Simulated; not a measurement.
CH₃ClFInSn

Input file:

```
basis:
  gaussian:
    orbitals: def2-SVPD
crystal:
  periodic: [false, false, false]
  atoms:
    - {symbol: C, position_ang: [0.377843, 0.323397, 2.172606]}
    - {symbol: Cl, position_ang: [-1.487325, -1.661288, -0.976201]}
    - {symbol: F, position_ang: [0.012566, 1.061808, -1.373241]}
    - {symbol: In, position_ang: [0.944078, -0.433940, 0.217044]}
    - {symbol: Sn, position_ang: [0.279418, -0.694047, -2.485231]}
    - {symbol: H, position_ang: [1.130885, 1.040854, 2.529401]}
    - {symbol: H, position_ang: [-0.594571, 0.826296, 2.069862]}
    - {symbol: H, position_ang: [0.293095, -0.506681, 2.888418]}
hamiltonian:
  xc: pbe0
output: {forces: true, orbitals: {seedname: orbitals}}
```

Launched as:

```sh
dft run input.yaml --threads 2 --pin off --max-ram 4350MiB --events-out events.jsonl --progress --plain --runs-dir runs
```

Geometry: PBE0-D3(BJ)/def2-SVP; core potentials replace the inner electrons of In and Sn.

Computed with an electronic-structure code, isolated molecule in a Gaussian basis; Kohn-Sham density functional theory, functional PBE0.

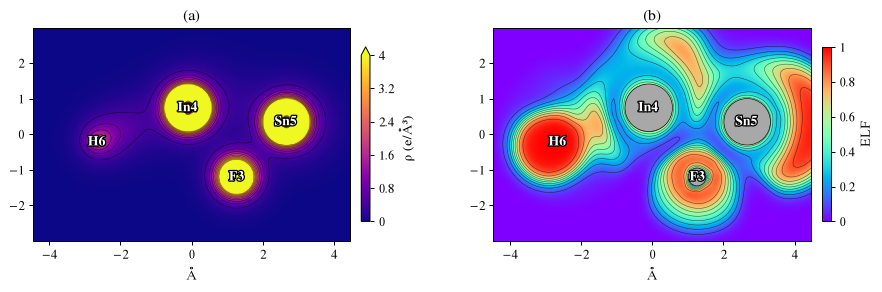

Figure 1. (a) electron density; (b) electron localisation function on the plane of atoms F3, In4 and Sn5. Grey discs cover the atomic cores in the ELF map.

Q: Interpret the plot.

A: The plane passes through F, In, Sn and H nuclei. Sn–F (2.10 Å): ρ at the midpoint is about 0.51 e/Å³; the ELF is about 0.10 at the midpoint. In–F (2.37 Å): ρ at the midpoint is about 0.29 e/Å³; the ELF is about 0.10 at the midpoint. In–Sn (2.79 Å): ρ at the midpoint is about 0.3 e/Å³; the ELF is about 0.40 at the midpoint. The ELF also peaks beside F3, away from the bonds: lone-pair regions.

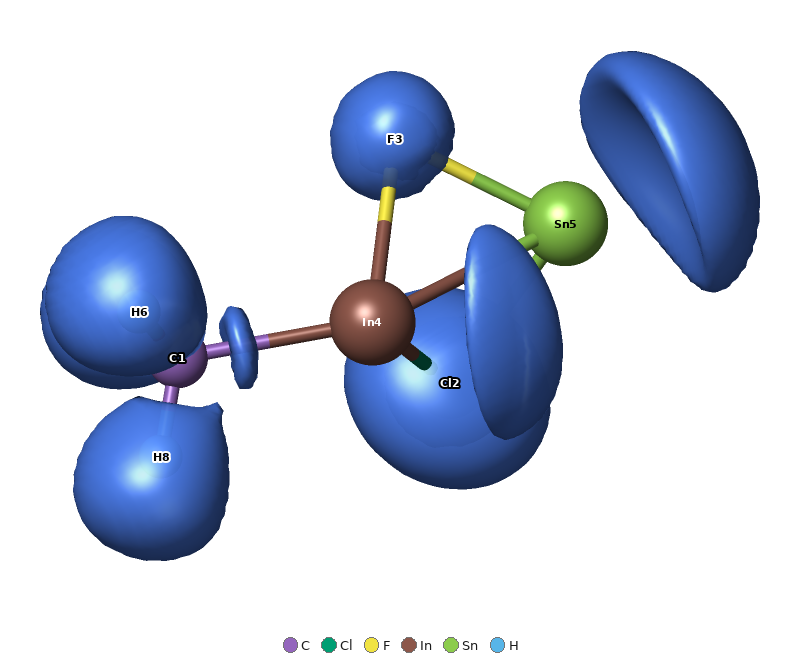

Figure 2. Isosurface of the electron localisation function at 0.8 (blue), seen at a tilt. Core shells and regions of very low density are left out.

Q: Identify the bonds, lone pairs and shells in this picture.

A: The ELF exceeds this value in three regions around hydrogen nuclei, one lobe of the valence shell of C pointing towards In (polar bonds), one lobe on In, pointing away from the bonds (lone pairs), one lobe on Sn, pointing away from the bonds (lone pairs), one region wrapped around Cl (its valence shell) and one region wrapped around F (its valence shell). Profiles from the grid: C–In (2.17 Å): the ELF peaks at about 0.90 in the valence shell of C, 0.7 Å from its nucleus, and drops to about 0.20 between the two atoms.

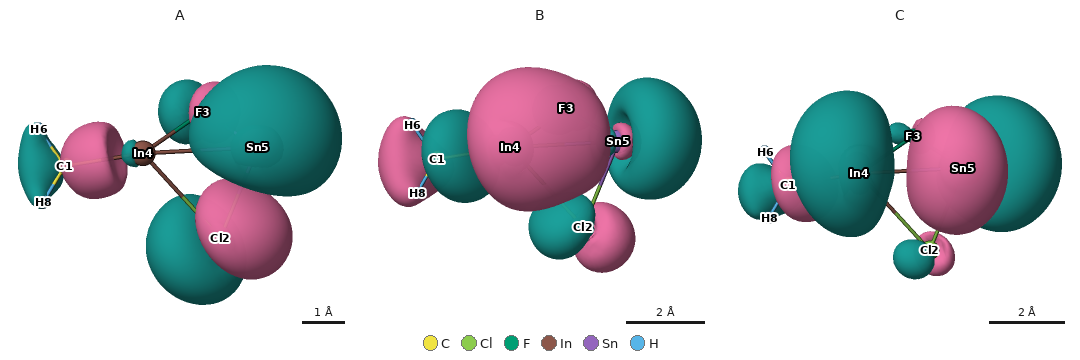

Figure 3. Three frontier orbitals at ±0.06 Å⁻³ᐟ² (teal and pink are the two phases), in no order.

Q: Which picture is the HOMO−1, the HOMO and the LUMO?

A: A is the HOMO−1 (−8.36 eV). Its weight (Hirshfeld) is mainly on Cl2 (about 45 %), Sn5 (about 35 %) and F3 (about 10 %). B is the HOMO (−6.02 eV). Its weight (Hirshfeld) is mainly on In4 (about 40 %), Sn5 (about 30 %), C1 (about 15 %) and Cl2 (about 10 %). C is the LUMO (−2.10 eV). By Hirshfeld shares it lies mainly on Sn5 (about 55 %), In4 (about 25 %) and C1 (about 10 %).

Q: What is the HOMO–LUMO gap?

A: 3.92 eV between the orbital energies.

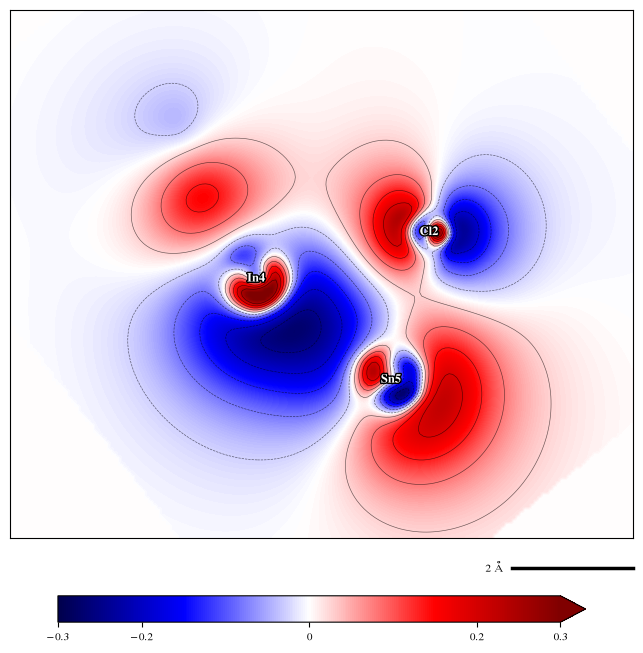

Figure 4. The HOMO on the plane of atoms Cl2, Sn5 and In4 (values in Å⁻³ᐟ²; the overall sign is arbitrary).

Q: What is the character of this orbital?

A: It lies mainly on In4 (about 40 %), Sn5 (about 30 %), C1 (about 15 %) and Cl2 (about 10 %). Its energy is −6.02 eV.

The run behind this (8 atoms in its input) took 10 s of wall time on 2 threads of Intel Xeon at 2.7 GHz. The host was shared, so the time is rough. The program was a development build.
